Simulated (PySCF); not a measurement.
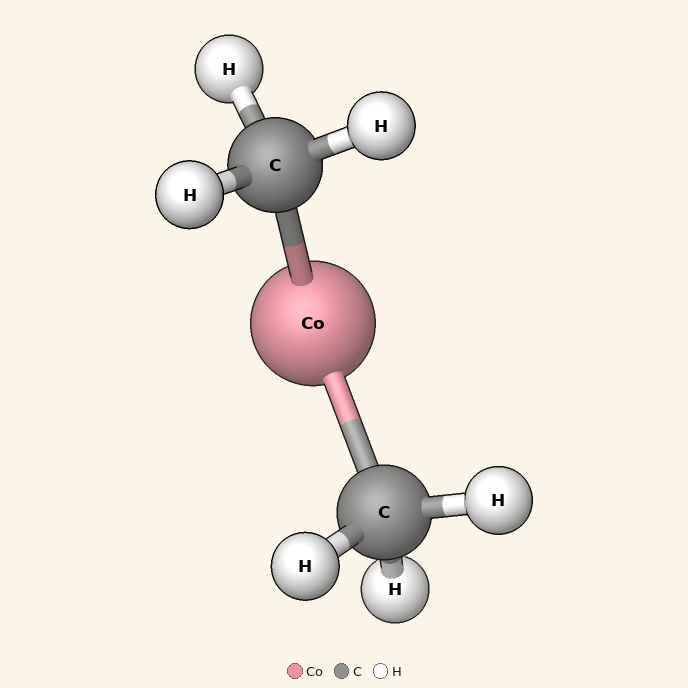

Charge 0, doublet. The computed structure is the end point of a PBE0-D3(BJ)/def2-SVP optimisation. No frequency run is at hand to confirm it as a minimum. Other spin states may lie lower. Level of theory: PBE0-D3(BJ)/def2-SVP, gas phase (PySCF 2.14.0).

### Estimate the ⟨S²⟩ of the determinant.

1.049.

### Give the rotational constants at this level.

18.521, 5.684, 4.606 GHz.

The run warned: 2 SCF steps did not converge. The determinant isn't a pure spin state (⟨S²⟩ up to 1.05).

The PBE0-D3(BJ)/def2-SVP geometry optimisation behind this (9 atoms in its input) took 3.6 min of wall time on one thread (processor not recorded).
